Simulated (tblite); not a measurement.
## Run report: C$_{3}$H$_{4}$F$_{3}$, frequency calculation

C$_{3}$H$_{4}$F$_{3}$, multiplicity 2, computed with GFN2-xTB harmonic vibrations, gas phase (tblite 0.8.0).

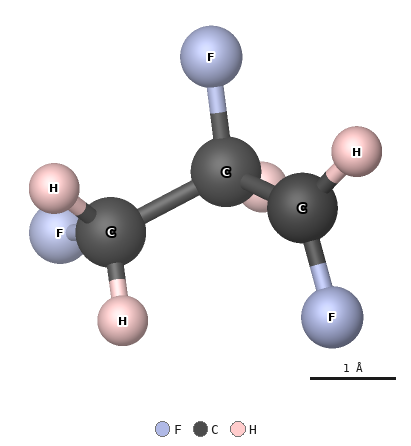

The structure (ball-and-stick view, seen at a tilt).

**The input**
```
{"job": {"kind": "ir", "xc": "GFN2-xTB", "basis": "xTB"}, "charge": 0, "multiplicity": 2}
F      0.913627    -1.798641     0.531133
C      1.047706    -0.466416     0.569551
C      0.339672     0.316851    -0.465041
F      0.666027     1.639617    -0.292714
C     -1.187131     0.131276    -0.389978
F     -1.767026     0.409221    -1.595037
H      1.894755    -0.104406     1.120498
H      0.658789     0.050286    -1.491693
H     -1.614092     0.815557     0.348873
H     -1.424709    -0.909275    -0.149939
```

The first line tells a small driver script what to run in tblite; the rest is the geometry in Å.

Run as:
```bash
OMP_NUM_THREADS=1 python <driver script> task.json out
```

**Log**
```
mode    cm-1     km/mol
  1      59.1      9.07
  2      75.3     12.47
  3     213.9      7.13
  4     236.5      4.61
  5     296.7     20.73
  6     419.7     32.69
  7     480.2      3.28
  8     519.9     18.62
  9     876.6     19.89
 10     978.5      3.56
 11    1056.1     78.17
 12    1071.7     53.26
 13    1109.3     20.62
 14    1140.7     61.97
 15    1177.1      3.74
 16    1196.2     10.07
 17    1237.7     65.61
 18    1309.6     18.64
 19    1317.3     16.09
 20    1407.8      3.03
 21    2778.2      8.48
 22    2965.4     11.82
 23    2972.5      9.65
 24    3146.7      3.36
ZPE 167.733  H(298)-E 188.381  G(298)-E 84.533 kJ/mol  S 348.31 J/(mol K)
```

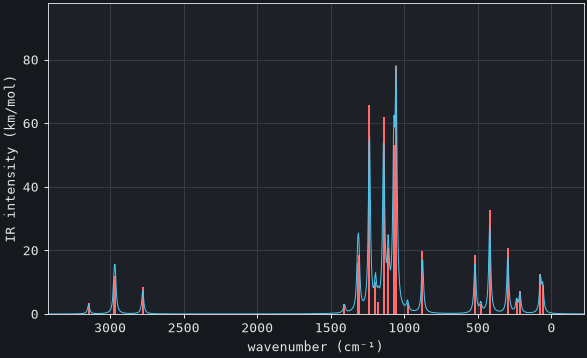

Harmonic infrared spectrum, unscaled: sticks (degenerate modes added up, dark ones marked on the axis) with a Lorentzian envelope of 16 cm⁻¹ full width, scaled to the tallest stick. 24 modes from 59 to 3147 cm⁻¹, none imaginary. The strongest line is at 1056 cm⁻¹ (78 km/mol).

**Summary**

| quantity | value |
| --- | --- |
| outcome | converged |
| total energy | −614.1794 eV |
| zero-point energy | 40.0890 kcal/mol |
| hardware | 1 CPU thread, shared host |
| peak memory | 0.53 GiB |

Cost: the GFN2-xTB harmonic vibrations run behind this (10 atoms in its input) took 0.38 s of wall time on one thread of Arm Neoverse N1. The machine was shared with other jobs, which can slow a run.
